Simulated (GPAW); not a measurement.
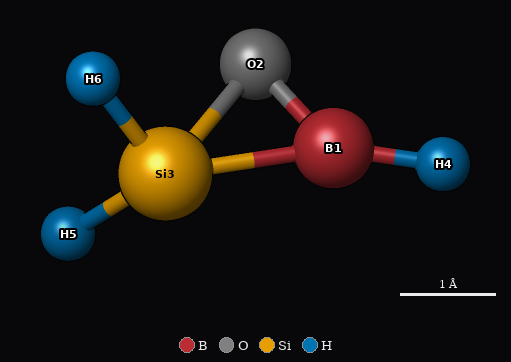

The structure as given in the input (ball-and-stick view, seen at a tilt; atoms are numbered from 1 in the order of the input).

BSiH$_{3}$O: geometry relaxation (part 1 of 5)

- system: BSiH$_{3}$O, SMILES B1O[SiH2]1
- method: r2SCAN/plane waves, dispersion D3(BJ), scalar-relativistic datasets (GPAW 26.7.0)

The atoms were displaced at random from an optimised geometry.

### The program's output
```
__  _  _
 | _ |_)|_||  |
 |__||  | ||/\| - 26.7.0

units:  Angstrom and eV
cores:  1
OpenMP: False

Versions:
  Python: 3.12.14
  ASE:    3.29.0
  Numpy:  2.5.5
  Scipy:  1.18.1
  Libxc:  7.0.0

        _gpaw.cpython-312-aarch64-linux-gnu.so

Input parameters:
  mode=PW(ecut=500.0),
  eigensolver=Davidson(niter=2),
  maxiter=100,
  mixer=Pulay(name='pulay', nmaxold=5, beta=0.1, weight=1.0, sigma=0.015, g_ss=None),
  symmetry=Symmetry(point_group=False, time_reversal=False),
  xc=XC(name='MGGA_X_R2SCAN+MGGA_C_R2SCAN')

Diagonalizing LCAO Hamiltonian
Converting LCAO to pw mode
          .---------------------------------.
         /|                                 |
        / |                                 |
       /  |                                 |
      /   |                                 |
     /    |                                 |
    /     |                                 |
   /      |                                 |
  /       |                                 |
 *        |                                 |
 |        |                                 |
 |        |              H                  |
 |        |                                 |
 |        |             Si  H               |
 |        |         B  O                    |
 |        |       H                         |
 |        |                                 |
 |        .---------------------------------.
 |       /                                 /
 |      /                                 /
 |     /                                 /
 |    /                                 /
 |   /                                 /
 |  /                                 /
 | /                                 /
 |/                                 /
 *---------------------------------*

Atoms  # Å, Bohr magnetons
|   | symbol |        x |        y |        z |    initial magnetic moments |
|---|--------|----------|----------|----------|-----------------------------|
| 0 |      B | 6.203779 | 6.580568 | 6.319080 | ( 0.0000,  0.0000,  0.0000) |
| 1 |      O | 7.350081 | 5.927614 | 6.773606 | ( 0.0000,  0.0000,  0.0000) |
| 2 |     Si | 7.532344 | 7.717286 | 6.800274 | ( 0.0000,  0.0000,  0.0000) |
| 3 |      H | 5.219321 | 6.166467 | 5.850274 | ( 0.0000,  0.0000,  0.0000) |
| 4 |      H | 8.780679 | 8.072387 | 6.099848 | ( 0.0000,  0.0000,  0.0000) |
| 5 |      H | 7.947836 | 7.781631 | 8.149725 | ( 0.0000,  0.0000,  0.0000) |

Unit cell  # Å
| periodic |         x |         y |         z |   lengths |    angles |
|----------|-----------|-----------|-----------|-----------|-----------|
|       no | 14.000000 |  0.000000 |  0.000000 | 14.000000 | 90.000000 |
|       no |  0.000000 | 14.000000 |  0.000000 | 14.000000 | 90.000000 |
|       no |  0.000000 |  0.000000 | 14.000000 | 14.000000 | 90.000000 |

Number of symmetries: 1
Symmetry operations  # r_c * U_cc + t_c -> r_c
|   | kind |            matrix            |
|---|------|------------------------------|
| 0 |  E   |  1, 0, 0,  0, 1, 0,  0, 0, 1 |

BZ-sampling:
  Number of BZ points: 1
  Number of IBZ points: 1

  Monkhorst-Pack size: [1, 1, 1]
  Monkhorst-Pack shift: [0, 0, 0]

K-points  # in reciprocal-cell coordinates
|   |                                coordinates |     weight |
|---|--------------------------------------------|------------|
| 0 | (  0.00000000,   0.00000000,   0.00000000) | 1.00000000 |

Plane wave coefficients: 34896
Cutoff: 500.0 eV

Spin-components: 1 (collinear spins)
Bands:           14
Projectors:      24
Spin-degeneracy: 2
Datatype:        float64

  Storage: CPU
  Wave functions: 7_816_704 bytes (7_816_704 per core)
  Projectors: 18_425_088 bytes (18_425_088 per core)

Parallelization:
  kpt:    1
  domain: 1
  band:   1

Density:
  Valence electrons: 16.0
  Components: 1
  Grid points: [75 75 75]
  Charge: 0.0  # |e|

Potential:
  Grid points: [75 75 75]

species:
  B:
    name:    Boron
    Z:       5.0
    valence: 3
    core:    2
    charge:  0.0  # [|e|]
    file:    B.PBE.gz
    compensation charges:
      type: gauss
      rc: 0.20  # [Å]
      lmax: 2
    cutoffs:
      filter: 1.14  # [Å]
      core: 1.38  # [Å]
    projectors
    | kind |    occ | energy [eV] | rcut [Å] |
    |------|--------|-------------|----------|
    |   2s |  2.000 |      -9.443 |    0.635 |
    |   2p |  1.000 |      -3.606 |    0.635 |
    |    s |        |      17.768 |    0.635 |
    |    p |        |      23.605 |    0.635 |
    |    d |        |       0.000 |    0.635 |

    Using partial waves for B as LCAO basis

  O:
    name:    Oxygen
    Z:       8.0
    valence: 6
    core:    2
    charge:  0.0  # [|e|]
    file:    O.PBE.gz
    compensation charges:
      type: gauss
      rc: 0.21  # [Å]
      lmax: 2
    cutoffs:
      filter: 1.17  # [Å]
      core: 0.83  # [Å]
    projectors
    | kind |    occ | energy [eV] | rcut [Å] |
    |------|--------|-------------|----------|
    |   2s |  2.000 |     -23.961 |    0.688 |
    |   2p |  4.000 |      -9.029 |    0.598 |
    |    s |        |       3.251 |    0.688 |
    |    p |        |      18.182 |    0.598 |
    |    d |        |       0.000 |    0.619 |

    Using partial waves for O as LCAO basis

  Si:
    name:    Silicon
    Z:       14.0
    valence: 4
    core:    10
    charge:  0.0  # [|e|]
    file:    Si.PBE.gz
    compensation charges:
      type: gauss
      rc: 0.33  # [Å]
      lmax: 2
    cutoffs:
      filter: 1.86  # [Å]
      core: 2.06  # [Å]
    projectors
    | kind |    occ | energy [eV] | rcut [Å] |
    |------|--------|-------------|----------|
    |   3s |  2.000 |     -10.812 |    1.058 |
    |   3p |  2.000 |      -4.081 |    1.058 |
    |    s |        |      16.399 |    1.058 |
    |    p |        |      23.130 |    1.058 |
    |    d |        |       0.000 |    1.058 |

    Using partial waves for Si as LCAO basis

  H:
    name:    Hydrogen
    Z:       1.0
    valence: 1
    core:    0
    charge:  0.0  # [|e|]
    file:    H.PBE.gz
    compensation charges:
      type: gauss
      rc: 0.15  # [Å]
      lmax: 2
    cutoffs:
      filter: 0.85  # [Å]
      core: 0.53  # [Å]
    projectors
    | kind |    occ | energy [eV] | rcut [Å] |
    |------|--------|-------------|----------|
    |   1s |  1.000 |      -6.494 |    0.476 |
    |    s |        |      20.717 |    0.476 |
    |    p |        |       0.000 |    0.476 |

    Using partial waves for H as LCAO basis

Reference energy: -10634.156605  # eV

eigensolver:
  Davidson
  Converge bands: occupied
  niter=2

density mixing:
  Pulay-Mixer
  Linear mixing parameters: 0.1
  Old densities: 5
  No metric

occupation numbers:
  # Zero width

poisson solver:
  ecut: 4000.0  # eV

xc functional:
  name: MGGA_X_R2SCAN+MGGA_C_R2SCAN with 2 nearest neighbor stencil

Initialization done in: 3.585 s

convergence criteria:
- Maximum [total energy] change in last 3 cyles: 0.0005 eV / valence electron
- Maximum integral of absolute [dens]ity change: 0.0001 electrons / valence electron
- Maximum integral of absolute [eigenst]ate change: 4e-08 eV^2 / valence electron
maximum number of iterations: 100

SCF iterations
|iter     |     time |      energy | eigst |  dens |
|---------|----------|-------------|-------|-------|
|iter:   1| 00:00:06 |  -39.570031 | +0.32 |       |
|iter:   2| 00:00:11 |  -34.246269 | -1.08 | -0.61 |
|iter:   3| 00:00:16 |  -33.218019 | -1.18 | -0.69 |
|iter:   4| 00:00:21 |  -32.938730 | -1.72 | -0.95 |
|iter:   5| 00:00:26 |  -32.915169 | -1.83 | -1.20 |
|iter:   6| 00:00:30 |  -32.908525 | -2.23 | -1.67 |
|iter:   7| 00:00:35 |  -32.899675 | -2.82 | -1.86 |
|iter:   8| 00:00:40 |  -32.901883 | -3.76 | -2.12 |
|iter:   9| 00:00:44 |  -32.901038c| -3.43 | -2.21 |
|iter:  10| 00:00:49 |  -32.901018c| -4.53 | -2.88 |
|iter:  11| 00:00:54 |  -32.901039c| -4.75 | -2.93 |
|iter:  12| 00:00:58 |  -32.901020c| -5.13 | -3.05 |
|iter:  13| 00:01:03 |  -32.901023c| -5.64 | -3.49 |
|iter:  14| 00:01:08 |  -32.901016c| -5.83 | -3.46 |
|iter:  15| 00:01:12 |  -32.901017c| -6.90 | -3.91 |
|iter:  16| 00:01:17 |  -32.901016c| -7.45c| -4.06c|

Converged in 16 steps
SCF loop duration: 73.500 s (4.594 s/step)
Energy contributions relative to reference atoms: (reference = -10634.156605)

Energy contributions:
  Kinetic:          29.906988
  Coulomb:         -29.824446
  Zero:             -0.032610
  External:          0.000000
  Xc:              -32.950948
  Entropy:           0.000000
  Spinorbit:         0.000000
  ----------------------------
  Free energy:     -32.901016
  Extrapolated:    -32.901016

dipole moment: (-0.134892, 0.316392, -0.069907)  # |e|*Ang

Fermi level: -4.458
Eigenvalues  # (at kpt = [0.000, 0.000, 0.000])
| band index |      eig [eV] | occ [0-2] |
|------------|---------------|-----------|
|          0 |       -26.449 |     2.000 |
|          1 |       -13.855 |     2.000 |
|          2 |       -12.499 |     2.000 |
|          3 |       -10.804 |     2.000 |
|          4 |       -10.031 |     2.000 |
|          5 |        -9.288 |     2.000 |
|          6 |        -7.889 |     2.000 |
|          7 |        -6.742 |     2.000 |
|          8 |        -2.174 |     0.000 |
|          9 |        -1.760 |     0.000 |
|         10 |         0.042 |     0.000 |
|         11 |         0.522 |     0.000 |
|         12 |         0.755 |     0.000 |
|         13 |         0.795 |     0.000 |

Gap: 4.568 eV
Transition (v -> c):
  (s=0, k=0, n=7, [0.00, 0.00, 0.00]) -> (s=0, k=0, n=8, [0.00, 0.00, 0.00])
No difference between direct/indirect transitions
vacuum-level: 0.152  # V

Forces  # eV/Ang
|        x |        y |        z |
|----------|----------|----------|
|  0.64228 | -2.61515 |  0.03223 |  # B    0
| -2.49402 |  1.65332 | -1.46089 |  # O    1
|  2.36527 |  0.15235 |  0.37315 |  # Si   2
| -0.47341 | -0.15340 | -0.08023 |  # H    3
| -0.11871 |  0.27073 | -0.62071 |  # H    4
| -0.03095 |  0.82326 |  1.57876 |  # H    5

Force computation time: 1.154  # s
                Step[ FC]     Time          Energy          fmax
BFGSLineSearch:    0[  0] 00:01:18      -32.923484       3.3298
          .---------------------------------.
         /|                                 |
        / |                                 |
       /  |                                 |
      /   |                                 |
     /    |                                 |
    /     |                                 |
   /      |                                 |
  /       |                                 |
 *        |                                 |
 |        |                                 |
 |        |              H                  |
 |        |                                 |
 |        |              Si H               |
 |        |         B O                     |
 |        |       H                         |
 |        |                                 |
 |        .---------------------------------.
 |       /                                 /
 |      /                                 /
 |     /                                 /
 |    /                                 /
 |   /                                 /
 |  /                                 /
 | /                                 /
 |/                                 /
 *---------------------------------*

Atoms  # Å, Bohr magnetons
|   | symbol |        x |        y |        z |    initial magnetic moments |
|---|--------|----------|----------|----------|-----------------------------|
| 0 |      B | 6.242384 | 6.423510 | 6.321026 | ( 0.0000,  0.0000,  0.0000) |
| 1 |      O | 7.200286 | 6.026921 | 6.685861 | ( 0.0000,  0.0000,  0.0000) |
| 2 |     Si | 7.674383 | 7.726429 | 6.822682 | ( 0.0000,  0.0000,  0.0000) |
| 3 |      H | 5.190913 | 6.157269 | 5.845467 | ( 0.0000,  0.0000,  0.0000) |
| 4 |      H | 8.773533 | 8.088632 | 6.062564 | ( 0.0000,  0.0000,  0.0000) |
| 5 |      H | 7.945962 | 7.831065 | 8.244537 | ( 0.0000,  0.0000,  0.0000) |

Unit cell  # Å
| periodic |         x |         y |         z |   lengths |    angles |
|----------|-----------|-----------|-----------|-----------|-----------|
|       no | 14.000000 |  0.000000 |  0.000000 | 14.000000 | 90.000000 |
|       no |  0.000000 | 14.000000 |  0.000000 | 14.000000 | 90.000000 |
|       no |  0.000000 |  0.000000 | 14.000000 | 14.000000 | 90.000000 |

Initialization done in: 2.626 s

convergence criteria:
- Maximum [total energy] change in last 3 cyles: 0.0005 eV / valence electron
- Maximum integral of absolute [dens]ity change: 0.0001 electrons / valence electron
- Maximum integral of absolute [eigenst]ate change: 4e-08 eV^2 / valence electron
maximum number of iterations: 100

SCF iterations
|iter     |     time |      energy | eigst |  dens |
|---------|----------|-------------|-------|-------|
|iter:   1| 00:01:23 |  -33.338672 | -0.20 |       |
|iter:   2| 00:01:27 |  -32.543577 | -1.06 | -0.88 |
|iter:   3| 00:01:32 |  -31.387794 | -0.76 | -0.99 |
|iter:   4| 00:01:37 |  -31.370344 | -2.29 | -1.28 |
|iter:   5| 00:01:41 |  -31.301964 | -1.83 | -1.35 |
|iter:   6| 00:01:46 |  -31.276663 | -2.42 | -1.75 |
|iter:   7| 00:01:51 |  -31.273393 | -3.02 | -1.93 |
|iter:   8| 00:01:55 |  -31.273510c| -3.58 | -2.06 |
|iter:   9| 00:02:00 |  -31.273325c| -4.71 | -2.46 |
|iter:  10| 00:02:05 |  -31.273064c| -4.21 | -2.60 |
|iter:  11| 00:02:09 |  -31.273086c| -5.57 | -3.06 |
|iter:  12| 00:02:14 |  -31.273090c| -6.48 | -3.13 |
|iter:  13| 00:02:19 |  -31.273099c| -5.91 | -3.18 |
|iter:  14| 00:02:23 |  -31.273102c| -6.70 | -3.41 |
|iter:  15| 00:02:28 |  -31.273103c| -6.77 | -3.48 |
|iter:  16| 00:02:33 |  -31.273106c| -6.55 | -3.63 |
|iter:  17| 00:02:37 |  -31.273106c| -7.62c| -3.78 |
|iter:  18| 00:02:42 |  -31.273107c| -7.18 | -3.85 |
|iter:  19| 00:02:47 |  -31.273107c| -7.26 | -4.15c|
|iter:  20| 00:02:52 |  -31.273107c| -8.07c| -4.54c|

Converged in 20 steps
SCF loop duration: 90.996 s (4.550 s/step)
Energy contributions relative to reference atoms: (reference = -10634.156605)

Energy contributions:
  Kinetic:          54.013697
  Coulomb:         -48.073201
  Zero:             -0.073316
  External:          0.000000
  Xc:              -37.140287
  Entropy:           0.000000
  Spinorbit:         0.000000
  ----------------------------
  Free energy:     -31.273107
  Extrapolated:    -31.273107

dipole moment: (0.017276, -0.062686, -0.045974)  # |e|*Ang

Fermi level: -3.098
Eigenvalues  # (at kpt = [0.000, 0.000, 0.000])
| band index |      eig [eV] | occ [0-2] |
|------------|---------------|-----------|
|          0 |       -29.337 |     2.000 |
|          1 |       -14.672 |     2.000 |
|          2 |       -12.762 |     2.000 |
|          3 |       -11.873 |     2.000 |
|          4 |       -11.757 |     2.000 |
|          5 |       -10.714 |     2.000 |
|          6 |        -8.723 |     2.000 |
|          7 |        -5.075 |     2.000 |
|          8 |        -1.121 |     0.000 |
|          9 |        -0.689 |     0.000 |
|         10 |         0.037 |     0.000 |
|         11 |         0.349 |     0.000 |
|         12 |         0.756 |     0.000 |
|         13 |         0.797 |     0.000 |

Gap: 3.954 eV
Transition (v -> c):
  (s=0, k=0, n=7, [0.00, 0.00, 0.00]) -> (s=0, k=0, n=8, [0.00, 0.00, 0.00])
No difference between direct/indirect transitions
vacuum-level: 0.152  # V

Forces  # eV/Ang
|         x |        y |        z |
|-----------|----------|----------|
| -17.18902 |  8.68154 | -6.85675 |  # B    0
|  18.10513 | -9.53160 |  6.72366 |  # O    1
|  -2.79183 |  0.96894 |  0.91624 |  # Si   2
|  -0.17937 | -0.27958 |  0.07101 |  # H    3
|   1.87902 |  0.04810 | -1.22082 |  # H    4
|   0.28836 |  0.04495 |  0.50461 |  # H    5
```

A run of the GPAW calculation behind this (6 atoms in its input) took 24 min of wall time on one thread of Arm Neoverse V1. The host was shared, so the time is rough.
